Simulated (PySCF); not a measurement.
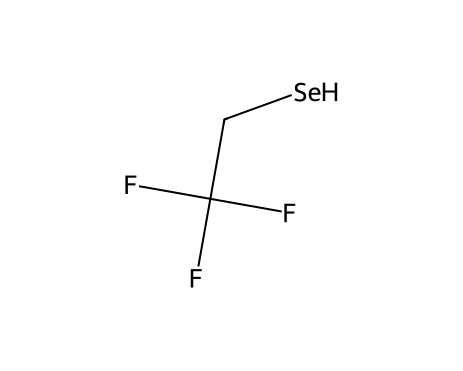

Simulated data, not a measurement (program: PySCF).

A structural formula.

Question: Give its SMILES.

Answer: FC(F)(F)C[SeH]

Question: Give the formula, hydrogens included.

Answer: C2H3F3Se.

Question: An optimisation with PBE0-D3(BJ)/def2-SVP gave a structure of which point group?

Answer: C1.

Timing: the PBE0-D3(BJ)/def2-SVP geometry optimisation behind this (9 atoms in its input) needed 34 s of wall time on one thread (processor not recorded).
